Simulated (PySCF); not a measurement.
## CH3BOS: geometry relaxation

- system: CH3BOS
- method: RKS PBE-D4/def2-SVP, density fitting (PySCF 2.14.0)

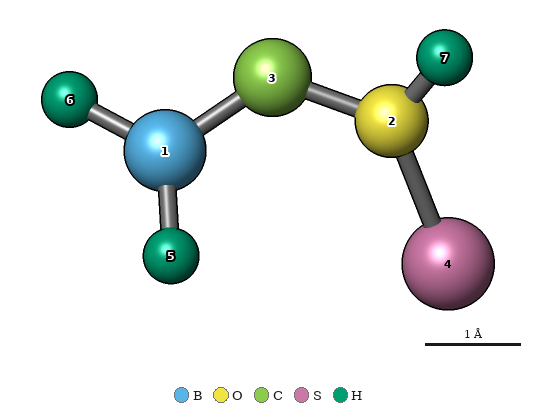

The starting structure (ball-and-stick view, seen on its broad side; atoms are numbered from 1 in the order of the input). Bond lengths as drawn: B–C 1.37 Å, B–H 1.19 Å, C–O 1.34 Å, H–O 0.97 Å and O–S 1.71 Å.

Input
```python
import json, numpy as np
from pyscf import gto, scf, dft, mp, cc
EV, BOHR = 27.211386245988, 0.529177210903
mol = gto.M(atom="""
B -0.151751 1.034087 0.600219
O -0.000341 -0.974504 -0.716266
C -0.611891 0.162720 -0.350028
S 0.867012 -2.034853 0.307188
H 0.972327 0.947318 0.986448
H -0.923294 1.875821 0.938953
H -0.147997 -1.147397 -1.659244
""", basis="def2-svp", charge=0, spin=0, max_memory=4335, verbose=0)
def mean_field(mol, dm=None):
    mf = dft.RKS(mol, xc="pbe").density_fit()
    mf.conv_tol = 1e-9; mf.grids.level = 4
    mf.kernel(dm0=dm)
    if not mf.converged: mf = mf.newton().run(mf.mo_coeff, mf.mo_occ)
    assert mf.converged
    return mf
def d4(mol):
    from pyscf.dispersion.dftd4 import DFTD4Dispersion
    real = gto.M(atom=[(mol.atom_pure_symbol(i), mol.atom_coord(i)) for i in range(7)], unit='B', charge=mol.charge, spin=None, basis='def2-svp', verbose=0)
    r = DFTD4Dispersion(real, xc="pbe", atm=True).get_dispersion(grad=True); return r["energy"], r["gradient"]
def energy_and_gradient(mol, dm=None):
    mf = mean_field(mol, dm); e, g = d4(mol)
    return mf, (mf.e_tot + e) * EV, (mf.nuc_grad_method().kernel()[:7] + g) * EV / BOHR
out = {}
# rational-function steps on a BFGS-updated Hessian; the first Hessian (eV/A^2) comes from GFN2-xTB
H = np.load("h0.npy"); x = mol.atom_coords(unit="A").ravel(); dm = old = None; trust = 0.2; steps = []
for it in range(90):
    mol.set_geom_(x.reshape(-1, 3), unit="A"); mf, e, g = energy_and_gradient(mol, dm); g = g.ravel(); dm = mf.make_rdm1()
    print(f"relax step {it + 1}: E = {e:.6f} eV, largest force component {abs(g).max():.4f} eV/A", flush=True); steps.append([e, x.reshape(-1, 3).tolist(), (-g).reshape(-1, 3).tolist()])
    if abs(g).max() < 0.03: out['converged'] = True; break
    if old is not None:
        s, z = x - old[0], g - old[1]
        if s @ z > 1e-8: H = H + np.outer(z, z) / (s @ z) - np.outer(H @ s, H @ s) / (s @ H @ s)
        trust = max(0.03, trust / 2) if e > old[2] + 1e-4 else min(0.35, trust * 1.3)
    w, V = np.linalg.eigh(H); w = np.maximum(abs(w), 0.08); f = V.T @ g; M = np.diag(np.append(w, 0.0)); M[-1, :-1] = M[:-1, -1] = f
    dx = V @ (-f / (w - np.linalg.eigvalsh(M)[0])); big = np.linalg.norm(dx.reshape(-1, 3), axis=1).max(); dx *= min(1, trust / big)
    old = (x, g, e); x = x + dx
out.update(energy=e, forces=steps[-1][2], positions=steps[-1][1], steps=steps)
out['s2'] = mf.spin_square()[0]; out['nelec'] = mol.nelec
print(f"Total energy {out['energy']:.6f} eV, <S^2> {out['s2']:.4f}")
json.dump(out, open("out.json", "w"), default=float)
```

Run on 2 threads of INTEL XEON PLATINUM @ 2.30GHz, 23 GiB of memory available, shared host.

Launch command:
```bash
OMP_NUM_THREADS=2 python run.py
```

The program's output
```
relax step 1: E = -14622.031264 eV, largest force component 3.4138 eV/A
relax step 2: E = -14622.836423 eV, largest force component 0.8953 eV/A
relax step 3: E = -14623.036512 eV, largest force component 0.6403 eV/A
relax step 4: E = -14623.069897 eV, largest force component 1.4612 eV/A
relax step 5: E = -14623.043166 eV, largest force component 2.1768 eV/A
relax step 6: E = -14623.103234 eV, largest force component 1.1865 eV/A
relax step 7: E = -14623.078240 eV, largest force component 2.2634 eV/A
relax step 8: E = -14623.165508 eV, largest force component 0.7811 eV/A
relax step 9: E = -14623.168603 eV, largest force component 1.0089 eV/A
relax step 10: E = -14623.198012 eV, largest force component 0.3915 eV/A
relax step 11: E = -14623.194940 eV, largest force component 0.4495 eV/A
relax step 12: E = -14623.205884 eV, largest force component 0.3004 eV/A
relax step 13: E = -14623.209709 eV, largest force component 0.0886 eV/A
relax step 14: E = -14623.213015 eV, largest force component 0.0787 eV/A
relax step 15: E = -14623.215251 eV, largest force component 0.0904 eV/A
relax step 16: E = -14623.215112 eV, largest force component 0.0907 eV/A
relax step 17: E = -14623.215960 eV, largest force component 0.0499 eV/A
relax step 18: E = -14623.216161 eV, largest force component 0.0417 eV/A
relax step 19: E = -14623.216389 eV, largest force component 0.0371 eV/A
relax step 20: E = -14623.216526 eV, largest force component 0.0121 eV/A
```

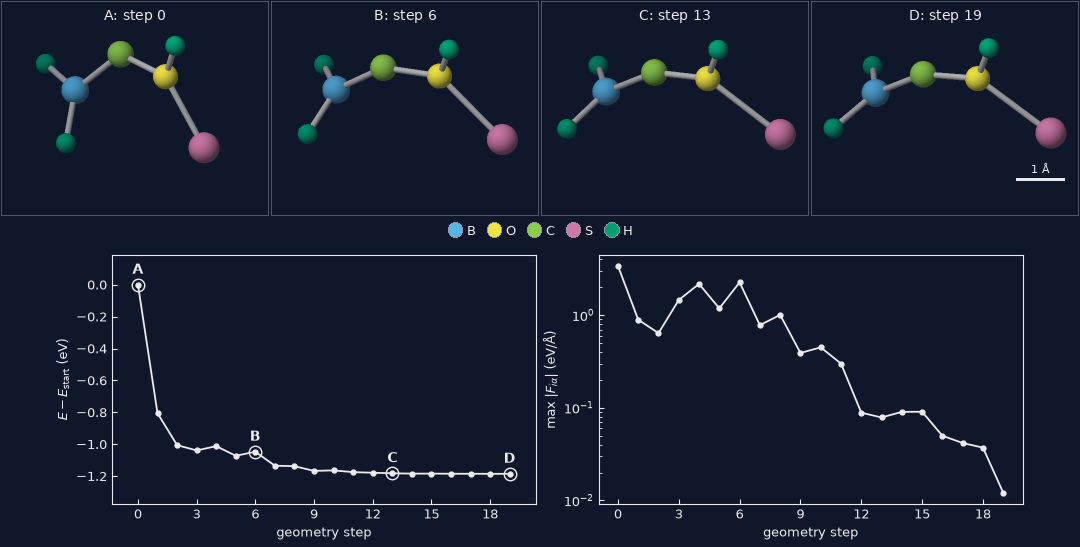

Frames of the relaxation (ball-and-stick view, seen at a tilt) above the curves, on which the letters mark them (the first geometry is step 0 here and step 1 in the log).

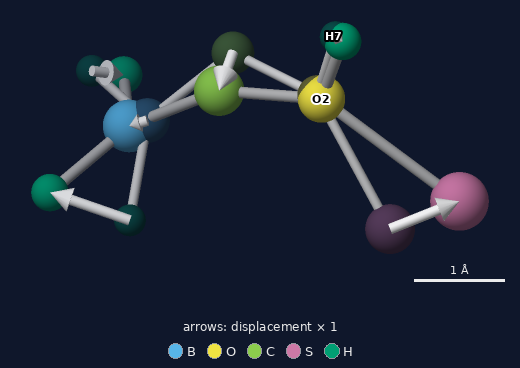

Start (faint) and end (solid) with the displacements as white arrows, at true length (ball-and-stick view, seen at a tilt). The two geometries are laid on each other by the best rigid fit. The largest move after the best rigid fit is that of H5, 0.95 Å. Largest moves by element: H 0.95 Å, S 0.84 Å, C 0.53 Å, B 0.22 Å, O 0.06 Å. Distances before and after: O2–S4 1.710 → 1.931 Å, O2–C3 1.342 → 1.281 Å, B1–C3 1.369 → 1.425 Å, B1–H5 1.192 → 1.219 Å. Among the angles that change: B1–C3–O2 125.1° → 154.2°, S4–O2–H7 123.3° → 104.8°, C3–O2–S4 126.4° → 136.1°. The energy falls by 1.185 eV in 19 geometry steps. The largest force component goes from 3.4 to 0.012 eV/Å. (Atoms are counted from 1 in the order of the input.)

```
Total energy -14623.216526 eV, <S^2> 0.0000
```

Trajectory as extended XYZ (Å, eV, eV/Å), 20 frames, from step=1 to step=20
```
7
Properties=species:S:1:pos:R:3:forces:R:3 step=1 energy=-14622.03126
B    -0.1518    1.0341    0.6002   -0.5142   2.6119   2.5919
O    -0.0003   -0.9745   -0.7163   -1.6044   1.2289   0.5037
C    -0.6119    0.1627   -0.3500   -0.0112  -2.0671  -3.4138
S     0.8670   -2.0349    0.3072    1.0126  -1.8350   0.7397
H     0.9723    0.9473    0.9864    0.9982   0.1944  -0.3271
H    -0.9233    1.8758    0.9390   -0.2085   0.4350   0.8145
H    -0.1480   -1.1474   -1.6592    0.3273  -0.5678  -0.9091
7
Properties=species:S:1:pos:R:3:forces:R:3 step=2 energy=-14622.83642
B    -0.2019    1.0491    0.6731    0.2158   0.6145   0.1051
O    -0.0727   -0.9702   -0.7148   -0.2575  -0.0058  -0.8953
C    -0.5066    0.2426   -0.5002    0.1369  -0.0956  -0.2016
S     0.8364   -2.1642    0.3297    0.0651  -0.5775   0.3245
H     1.0139    1.0783    0.9010   -0.1556   0.1710  -0.2156
H    -0.9714    1.8684    1.0883   -0.1980   0.0386   0.5834
H    -0.0936   -1.2407   -1.6700    0.1933  -0.1450   0.2995
7
Properties=species:S:1:pos:R:3:forces:R:3 step=3 energy=-14623.03651
B    -0.2046    1.1414    0.6705    0.3041  -0.1643  -0.1699
O    -0.0052   -0.9797   -0.7735   -0.1603   0.3033   0.6403
C    -0.3220    0.2469   -0.4824   -0.1401   0.2979   0.3559
S     0.6979   -2.3830    0.3065   -0.1394  -0.1737  -0.1091
H     1.0322    1.3036    0.8384   -0.5539   0.2535  -0.1422
H    -1.0776    1.7998    1.2512    0.4343  -0.4175  -0.2452
H    -0.1167   -1.2655   -1.7034    0.2555  -0.0992  -0.3297
7
Properties=species:S:1:pos:R:3:forces:R:3 step=4 energy=-14623.06990
B    -0.1441    1.2127    0.6006   -0.3175  -0.1394   0.3337
O    -0.0855   -1.0199   -0.7260    0.1245   1.0534  -0.5286
C    -0.2784    0.2648   -0.4757    0.2361  -1.4612  -0.1878
S     0.4240   -2.5540    0.4065   -0.2165   0.3307  -0.3453
H     1.0517    1.3685    0.7986    0.1421   0.2095  -0.0892
H    -0.9895    1.8624    1.2038    0.1859  -0.1410  -0.2837
H     0.0263   -1.2710   -1.7004   -0.1547   0.1483   1.1007
7
Properties=species:S:1:pos:R:3:forces:R:3 step=5 energy=-14623.04317
B    -0.1598    1.2229    0.5916    0.8460   0.6246   0.5030
O    -0.0567   -1.0155   -0.6682    0.4632  -2.1768  -0.6389
C    -0.3327    0.1530   -0.3362    0.1456   1.8679   0.2610
S     0.5478   -2.6027    0.2928   -0.0173   0.0288  -0.0825
H     1.0787    1.6552    0.6287   -1.4446  -0.4919  -0.1506
H    -1.0580    1.7681    1.2194    0.2221  -0.0298  -0.1800
H    -0.0144   -1.3173   -1.6206   -0.2146   0.1773   0.2881
7
Properties=species:S:1:pos:R:3:forces:R:3 step=6 energy=-14623.10323
B    -0.1297    1.2276    0.6358    1.1865  -0.4754  -0.5633
O     0.0220   -0.9958   -0.6992   -0.1257  -0.7184   0.6987
C    -0.2198    0.2138   -0.3807    0.0393   0.4258   0.2177
S     0.4440   -2.6861    0.2656   -0.1098   0.3030  -0.1565
H     1.0486    1.5828    0.7851   -0.2575   0.0128  -0.1381
H    -1.0023    1.8504    1.1001   -0.8783   0.4378   0.5185
H    -0.1575   -1.3287   -1.5994    0.1452   0.0145  -0.5767
7
Properties=species:S:1:pos:R:3:forces:R:3 step=7 energy=-14623.07824
B    -0.0923    1.2572    0.5986   -0.6158  -0.0698   0.5240
O    -0.0894   -1.0840   -0.6755   -0.0162   2.2634   1.2441
C    -0.2387    0.2062   -0.3518    0.0145  -1.9780  -0.7324
S     0.5585   -2.5827    0.2668   -0.0838  -0.1748   0.0439
H     1.0798    1.5656    0.6973    0.1467   0.3274  -0.0530
H    -1.0368    1.8251    1.1849    0.5931  -0.2659  -0.3700
H    -0.1763   -1.3233   -1.6124   -0.0386  -0.1021  -0.6569
7
Properties=species:S:1:pos:R:3:forces:R:3 step=8 energy=-14623.16551
B    -0.1324    1.2410    0.6069   -0.5363  -0.2733   0.1705
O    -0.0322   -1.0562   -0.6783   -0.0399   0.7811   0.2705
C    -0.2311    0.1914   -0.3704    0.0541  -0.3694   0.0127
S     0.5298   -2.6079    0.2826   -0.0693  -0.0780   0.0112
H     1.0245    1.5921    0.7355    0.1483   0.2518  -0.0425
H    -1.0869    1.8017    1.1619    0.4294  -0.2210  -0.2850
H    -0.0670   -1.2977   -1.6307    0.0140  -0.0912  -0.1374
7
Properties=species:S:1:pos:R:3:forces:R:3 step=9 energy=-14623.16860
B    -0.0841    1.2295    0.6274    1.0089   0.5387   0.0646
O    -0.0533   -1.0391   -0.6672   -0.0395   0.1202   0.3444
C    -0.2168    0.1989   -0.3415    0.1362  -0.7587  -0.3569
S     0.4129   -2.6961    0.2619   -0.0809   0.1978  -0.0865
H     1.0987    1.6905    0.6780   -0.8045  -0.3068  -0.0582
H    -0.9932    1.8128    1.1523   -0.2228   0.0773   0.1836
H    -0.1586   -1.3323   -1.6027    0.0023   0.1313  -0.0908
7
Properties=species:S:1:pos:R:3:forces:R:3 step=10 energy=-14623.19801
B    -0.1079    1.2335    0.6253    0.0558  -0.0712  -0.0167
O    -0.0309   -1.0325   -0.6770    0.0725  -0.3915   0.0448
C    -0.2050    0.1868   -0.3445    0.0402   0.3111   0.1395
S     0.4188   -2.6902    0.2543   -0.0672   0.1256  -0.0815
H     1.0371    1.6557    0.7277   -0.0183   0.0492  -0.0328
H    -1.0414    1.7939    1.1546   -0.0633  -0.0030   0.0059
H    -0.0651   -1.2840   -1.6303   -0.0202  -0.0204  -0.0591
7
Properties=species:S:1:pos:R:3:forces:R:3 step=11 energy=-14623.19494
B    -0.1231    1.2640    0.5884    0.1815  -0.4147  -0.2677
O     0.0033   -1.0781   -0.6444    0.0157   0.1279  -0.1285
C    -0.1595    0.1636   -0.3536   -0.0268   0.4495   0.4164
S     0.4313   -2.6894    0.3252   -0.0429   0.0050  -0.0051
H     1.0039    1.7557    0.7245   -0.2837  -0.0655  -0.0762
H    -1.1160    1.7940    1.0689    0.1413  -0.1284  -0.1196
H    -0.0378   -1.3487   -1.5980    0.0147   0.0260   0.1809
7
Properties=species:S:1:pos:R:3:forces:R:3 step=12 energy=-14623.20588
B    -0.0857    1.2412    0.6200   -0.0790   0.0779   0.0748
O    -0.0274   -1.0531   -0.6616   -0.0295   0.2217   0.0155
C    -0.1767    0.1845   -0.3357    0.0637  -0.3004  -0.0659
S     0.4073   -2.6909    0.2561   -0.0359   0.0176   0.0056
H     1.0414    1.7112    0.7167   -0.0576   0.0436  -0.0093
H    -1.0596    1.7751    1.1302    0.1376  -0.0906  -0.0562
H    -0.1014   -1.3083   -1.6137    0.0004   0.0300   0.0356
7
Properties=species:S:1:pos:R:3:forces:R:3 step=13 energy=-14623.20971
B    -0.0788    1.2448    0.6211    0.0704   0.0103  -0.0110
O    -0.0259   -1.0510   -0.6612    0.0162  -0.0886   0.0831
C    -0.1624    0.1755   -0.3196    0.0474   0.0170   0.0158
S     0.3696   -2.7225    0.2466   -0.0341   0.0771  -0.0413
H     1.0389    1.7374    0.7139   -0.0512   0.0061  -0.0090
H    -1.0493    1.7687    1.1273   -0.0321  -0.0122   0.0122
H    -0.0997   -1.2959   -1.6142   -0.0169  -0.0096  -0.0498
7
Properties=species:S:1:pos:R:3:forces:R:3 step=14 energy=-14623.21301
B    -0.0655    1.2513    0.6163    0.0483   0.0177  -0.0193
O    -0.0215   -1.0587   -0.6530   -0.0023  -0.0787   0.0161
C    -0.1392    0.1686   -0.3093    0.0392   0.0523   0.0247
S     0.3458   -2.7353    0.2451   -0.0163   0.0399  -0.0148
H     1.0340    1.7814    0.7115   -0.0557  -0.0146  -0.0056
H    -1.0571    1.7524    1.1104   -0.0043  -0.0268   0.0013
H    -0.1141   -1.3042   -1.6056   -0.0093   0.0105  -0.0024
7
Properties=species:S:1:pos:R:3:forces:R:3 step=15 energy=-14623.21525
B    -0.0396    1.2609    0.6122   -0.0119   0.0226  -0.0127
O    -0.0201   -1.0688   -0.6446   -0.0132   0.0904  -0.0026
C    -0.0962    0.1624   -0.2933    0.0001  -0.0774  -0.0133
S     0.2945   -2.7593    0.2388   -0.0012   0.0199  -0.0021
H     1.0298    1.8432    0.7113   -0.0288  -0.0186   0.0119
H    -1.0630    1.7216    1.0921    0.0536  -0.0466  -0.0280
H    -0.1403   -1.3024   -1.5982    0.0014   0.0099   0.0469
7
Properties=species:S:1:pos:R:3:forces:R:3 step=16 energy=-14623.21511
B    -0.0350    1.2655    0.5994    0.0131  -0.0570  -0.0571
O    -0.0214   -1.0748   -0.6333   -0.0283   0.0301  -0.0775
C    -0.0941    0.1579   -0.2952    0.0147   0.0907   0.0290
S     0.2939   -2.7434    0.2600    0.0168  -0.0801   0.0564
H     1.0254    1.8566    0.7023    0.0298   0.0036   0.0027
H    -1.0595    1.7204    1.0698   -0.0482  -0.0019   0.0236
H    -0.1492   -1.3205   -1.5829    0.0022   0.0149   0.0230
7
Properties=species:S:1:pos:R:3:forces:R:3 step=17 energy=-14623.21596
B    -0.0333    1.2615    0.6056   -0.0390   0.0370   0.0072
O    -0.0177   -1.0668   -0.6414   -0.0154  -0.0410  -0.0346
C    -0.0875    0.1645   -0.3005    0.0050   0.0499   0.0151
S     0.2819   -2.7500    0.2530    0.0078  -0.0111   0.0174
H     1.0251    1.8560    0.7167    0.0138  -0.0029   0.0096
H    -1.0647    1.7090    1.0785    0.0290  -0.0325  -0.0149
H    -0.1431   -1.3094   -1.5912   -0.0010   0.0009   0.0003
7
Properties=species:S:1:pos:R:3:forces:R:3 step=18 energy=-14623.21616
B    -0.0287    1.2650    0.6024   -0.0122   0.0095   0.0032
O    -0.0212   -1.0674   -0.6411   -0.0062   0.0303   0.0203
C    -0.0837    0.1664   -0.3018   -0.0028  -0.0417  -0.0209
S     0.2739   -2.7514    0.2597    0.0017   0.0113   0.0008
H     1.0296    1.8580    0.7165    0.0186   0.0045   0.0072
H    -1.0599    1.7096    1.0753    0.0028  -0.0170  -0.0074
H    -0.1482   -1.3111   -1.5902   -0.0017   0.0033  -0.0033
7
Properties=species:S:1:pos:R:3:forces:R:3 step=19 energy=-14623.21639
B    -0.0260    1.2653    0.5987    0.0071   0.0273   0.0133
O    -0.0206   -1.0667   -0.6410    0.0013   0.0299   0.0197
C    -0.0782    0.1697   -0.3096   -0.0056  -0.0371  -0.0170
S     0.2691   -2.7433    0.2730    0.0007   0.0076  -0.0014
H     1.0290    1.8644    0.7221   -0.0068  -0.0089   0.0030
H    -1.0635    1.7013    1.0670    0.0069  -0.0123  -0.0080
H    -0.1463   -1.3139   -1.5891   -0.0033  -0.0063  -0.0096
7
Properties=species:S:1:pos:R:3:forces:R:3 step=20 energy=-14623.21653
B    -0.0215    1.2685    0.5906   -0.0076   0.0027   0.0121
O    -0.0182   -1.0648   -0.6395   -0.0025  -0.0097  -0.0013
C    -0.0716    0.1749   -0.3219   -0.0023  -0.0012  -0.0062
S     0.2646   -2.7301    0.2958   -0.0007   0.0034  -0.0019
H     1.0293    1.8700    0.7281   -0.0009   0.0028  -0.0023
H    -1.0669    1.6944    1.0515    0.0107  -0.0032  -0.0057
H    -0.1456   -1.3244   -1.5846    0.0037   0.0052   0.0052
```

Summary

```json
{"quantity": "outcome", "value": "converged"}
{"quantity": "total energy", "value": "−14623.2165 eV"}
{"quantity": "largest force (length of the vector) at the end", "value": "0.015 eV/Å"}
{"quantity": "wall time", "value": "84 s (CPU time 2.6 min)"}
{"quantity": "peak memory", "value": "0.75 GiB"}
```

Hardware: 2 threads of Intel Xeon Platinum 8581C. The machine was shared with other jobs.
